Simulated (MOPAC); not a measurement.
# MoN2H3ClO (SMILES [NH]=[Mo](=[NH])([OH])[Cl]): PM6-D3H4X

What is the vertical ionisation energy of MoN2H3ClO at PM6-D3H4X? 

Program for the calculation: MOPAC 23.2.5.

4 further runs of the same task are left out: 4 set aside as unsound or not needed.

### 1 The structure to begin with

MoN2H3ClO: 8 atoms, total charge 0, spin state singlet. SMILES: `[NH]=[Mo](=[NH])([OH])[Cl]`. Geometry: optimised at PM6-D3H4X. This is one conformer, not always the lowest.

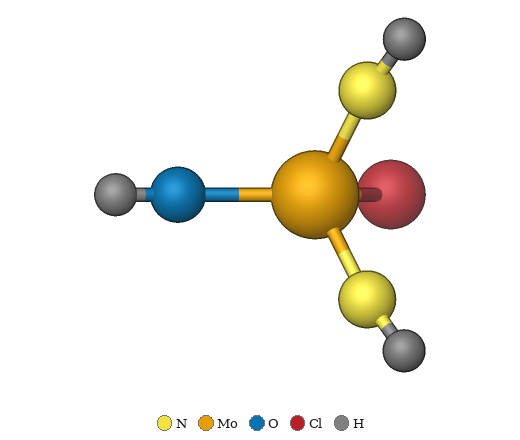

Viewed from a chosen angle; nitrogen yellow, molybdenum amber, oxygen blue, chlorine red, hydrogen grey.

### 2 Vibrational wavenumbers at PM6-D3H4X

calc.mop

```
PM6-D3H4X THERMO FORCE CHARGE=0 AUX(PRECISION=6) THREADS=1
PM6-D3H4X frequencies

N     -1.085535 +1     0.942946 +1     0.586816 +1
Mo     0.027245 +1    -0.056349 +1    -0.324768 +1
N      1.677012 +1     0.100901 +1     0.242266 +1
O     -0.541646 +1    -1.883714 +1    -0.422821 +1
Cl     0.193737 +1     1.295744 +1    -2.292982 +1
H     -1.576352 +1     1.560088 +1     1.182994 +1
H      2.545213 +1     0.303911 +1     0.669155 +1
H     -0.785798 +1    -2.745649 +1    -0.276953 +1
```

Launch:

```console
$ mopac calc.mop
```

calc.out:

```text
MOPAC v23.2.5
PM6-D3H4X CALCULATION RESULTS
[...]
           Empirical Formula: H3 N2 O Mo Cl  =     8 atoms
      MOLECULAR POINT GROUP   :   Cs
[...]
 DIPOLE           X         Y         Z       TOTAL
 POINT-CHG.    -0.923     1.375     3.490     3.863
 HYBRID         0.236    -0.352     0.170     0.456
 SUM           -0.687     1.024     3.660     3.862
          GRADIENT NORM =   0.06577
[...]
          ZERO POINT ENERGY      24.348 KCAL/MOL
[...]
 FREQUENCY           105.48         Mo2 -- O 4         +52.9% (264.3%)      0.5%
[...]
 FREQUENCY           169.50         Mo2 -- N 3         +24.3% (161.1%)     12.7%
[...]
 FREQUENCY          1051.46         N 1 -- H 6         +44.5% ( 66.8%)      1.3%
[...]
 FREQUENCY          2447.30         O 4 -- H 8         +99.5% (100.0%)     99.9%
[...]
 FREQUENCY          2868.11         N 3 -- H 7         +49.4% ( 70.7%)    100.0%
[...]
 FREQUENCY          2870.45         N 1 -- H 6         +49.4% ( 70.7%)    100.0%
[...]
   TEMP. (K)   PARTITION FUNCTION   H.O.F.    ENTHALPY  HEAT CAPACITY ENTROPY
                                   KCAL/MOL   CAL/MOLE    CAL/K/MOL  CAL/K/MOL
 298.00  VIB.     0.2369D+02                  2517.9784    16.5387    14.7394
         ROT.     0.2556D+06                   888.2803     2.9808    27.7240
         INT.     0.6055D+07                  3406.2587    19.5195    42.4634
         TRA.     0.2304D+28                  1480.4672     4.9680    41.4417
         TOT.                      -48.663    4886.7259    24.4875    83.9051
 200.00  VIB.     0.5861D+01                  1118.9313    11.8556     9.1086
         ROT.     0.1405D+06                   596.1613     2.9808    26.5353
[...]
           FORCE CONSTANT IN CARTESIAN COORDINATES (Millidynes/A)
    ATOM   CHEMICAL       X               Y               Z
   NUMBER   SYMBOL  FORCE CONSTANT  FORCE CONSTANT  FORCE CONSTANT
      1       N       11.180936        1.565098        1.722351
      2      Mo        9.582614        8.665374        4.971202
      3       N        2.394595       10.351358        1.722432
      4       O        1.101066        1.902354        3.829298
      5      Cl        0.202528        0.244580        1.738224
      6       H        4.465265        0.497795        0.490798
      7       H        0.605863        4.357156        0.490838
      8       H        0.436399        0.826189        2.469842
[...]
 * JOB ENDED NORMALLY *
[...]
```

It took 0.2 s on 1 thread of Arm Neoverse V1, shared host.

### 3 The doublet cation: a single-point energy at PM6-D3H4X

mol.mop

```
PM6-D3H4X CHARGE=1 DOUBLET DISP 1SCF THREADS=1 AUX(PRECISION=6)
job ClH3MoN2O

N     -1.085535 +1     0.942946 +1     0.586816 +1
Mo     0.027245 +1    -0.056349 +1    -0.324768 +1
N      1.677012 +1     0.100901 +1     0.242266 +1
O     -0.541646 +1    -1.883714 +1    -0.422821 +1
Cl     0.193737 +1     1.295744 +1    -2.292982 +1
H     -1.576352 +1     1.560088 +1     1.182994 +1
H      2.545213 +1     0.303911 +1     0.669155 +1
H     -0.785798 +1    -2.745649 +1    -0.276953 +1
```

Launch:

```console
$ mopac mol.mop
```

mol.out:

```text
MOPAC v23.2.5
PM6-D3H4X CALCULATION RESULTS
[...]
           Empirical Formula: H3 N2 O Mo Cl  =     8 atoms
      MOLECULAR POINT GROUP   :   Cs
[...]
     SCF FIELD WAS ACHIEVED
[...]
                              SUM =        146.77777 KCAL/MOL = FINAL HEAT OF FORMATION
          TOTAL ENERGY            =      -1132.67175 EV
          ELECTRONIC ENERGY       =      -3258.31780 EV
          CORE-CORE REPULSION     =       2125.64604 EV
          COSMO AREA              =        130.92 SQUARE ANGSTROMS
          COSMO VOLUME            =        120.15 CUBIC ANGSTROMS
          IONIZATION POTENTIAL    =         14.514493 EV
          ALPHA SOMO LUMO (EV)    =        -14.757 -5.074
          BETA  SOMO LUMO (EV)    =        -14.514 -7.847
          NO. OF ALPHA ELECTRONS  =         16
          NO. OF BETA  ELECTRONS  =         15
          MOLECULAR WEIGHT        =        178.4295         POINT GROUP:  Cs
[...]
                             CARTESIAN COORDINATES
   1    N       -1.085535000     0.942946000     0.586816000
   2   Mo        0.027245000    -0.056349000    -0.324768000
   3    N        1.677012000     0.100901000     0.242266000
   4    O       -0.541646000    -1.883714000    -0.422821000
   5   Cl        0.193737000     1.295744000    -2.292982000
   6    H       -1.576352000     1.560088000     1.182994000
   7    H        2.545213000     0.303911000     0.669155000
   8    H       -0.785798000    -2.745649000    -0.276953000
           Empirical Formula: H3 N2 O Mo Cl  =     8 atoms
      MOLECULAR POINT GROUP   :   Cs
[...]
              NET ATOMIC CHARGES AND DIPOLE CONTRIBUTIONS
  ATOM NO.   TYPE          CHARGE      No. of ELECS.   s-Pop       p-Pop       d-Pop
    1          N          -0.106414        5.1064     1.55110     3.55532
    2         Mo           1.088055        4.9119     0.25584     0.53941     4.11669
    3          N          -0.106371        5.1064     1.55110     3.55527
    4          O          -0.543933        6.5439     1.61661     4.92732
    5         Cl          -0.186485        7.1865     1.99275     5.19136     0.00238
    6          H           0.245988        0.7540     0.75401
    7          H           0.245990        0.7540     0.75401
    8          H           0.363169        0.6368     0.63683
 DIPOLE           X         Y         Z       TOTAL
 POINT-CHG.     0.606    -0.304     5.597     5.638
 HYBRID        -0.424    -1.139    -0.612     1.361
 SUM            0.182    -1.443     4.985     5.192
[...]
                    (S**2)  =    0.877567
[...]
 * JOB ENDED NORMALLY *
[...]
```

It took 0.04 s on 1 thread of Arm Neoverse V1, shared host.

### 4 Results

At PM6-D3H4X:

| quantity | value |
| --- | --- |
| run 2, PM6-D3H4X: heat of formation | -48.7 kcal/mol |
| run 2, PM6-D3H4X: lowest harmonic wavenumber | 105 cm⁻¹ |
| run 2, PM6-D3H4X: highest harmonic wavenumber | 2870 cm⁻¹ |
| run 2, PM6-D3H4X: zero-point energy | 101.9 kJ/mol |
| doublet cation: total energy | -41.62492 Eh |
| doublet cation: HOMO energy (over α and β) | -14.51 eV |
| doublet cation: LUMO energy (over α and β) | -7.85 eV |
| doublet cation: dispersion energy | -2.44 kJ/mol |
| doublet cation: heat of formation | 146.8 kcal/mol |
| doublet cation: ⟨S²⟩ | 0.878 |
| vertical ionisation energy (to the doublet cation) | 8.475 eV |

The vertical ionisation energy comes to 8.48 eV (818 kJ/mol). All 18 modes (run 2, PM6-D3H4X) are real, so the shape is a minimum at this level. ⟨S²⟩ (doublet cation) is 0.88 where a pure doublet has 0.75: the reference is spin-contaminated.
